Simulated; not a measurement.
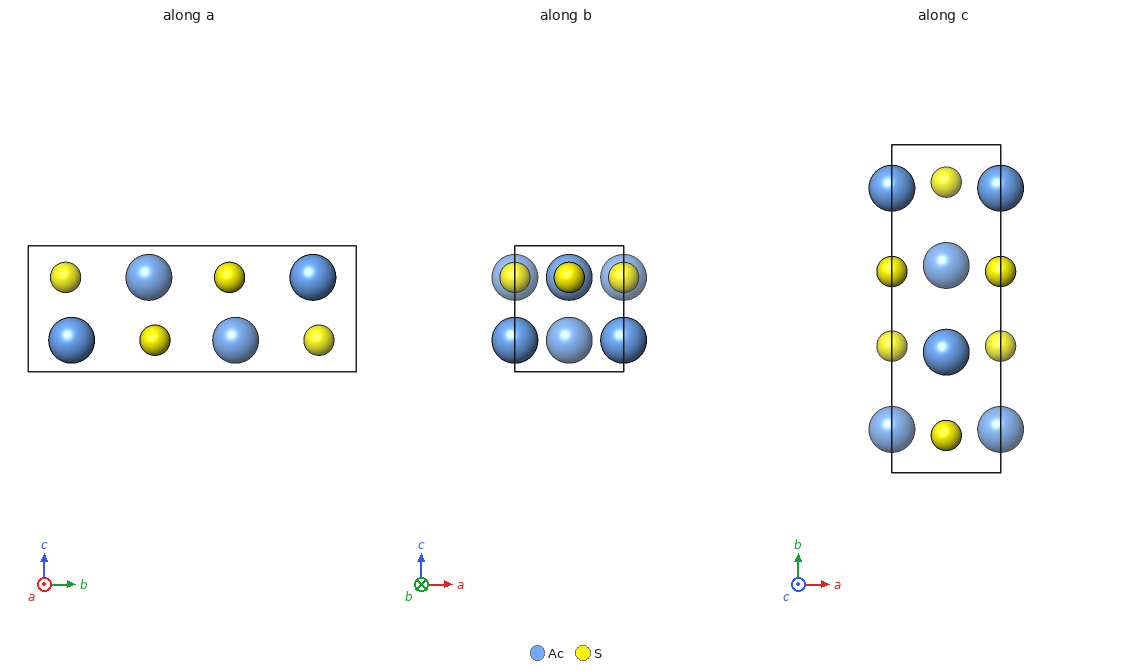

Drawn in the spheres-only manner and seen along the a axis, along the b axis and along the c axis. The edges of the conventional unit cell are marked.

Lattice parameters: a = 3.923 Å, b = 11.839 Å, c = 4.539 Å, α = 90.00°, β = 90.00°, γ = 90.00°. Put a along x and b in the xy plane.

**Transcribe the picture into a POSCAR file, with free fractional coordinates to two decimals.**

```
Ac S
1.0
     3.923    0.000    0.000
     0.000   11.839    0.000
     0.000    0.000    4.539
Ac S
4 4
Direct
  0.50 0.63 0.25
  0.00 0.87 0.75
  0.00 0.13 0.25
  0.50 0.37 0.75
  0.50 0.89 0.25
  0.00 0.61 0.75
  0.00 0.39 0.25
  0.50 0.11 0.75
```

It goes back to a structure type filled with these elements by a generator (whether the compound takes this form wasn't checked). Earlier steps of the study may have refined or changed the cell and positions. It was set up as input for a calculation with the program.

Run time: the PBEsol single point behind this (4 atoms in its input) was stopped at its time limit after 57 s of wall time on 4 threads (processor not recorded). The program was a development build.
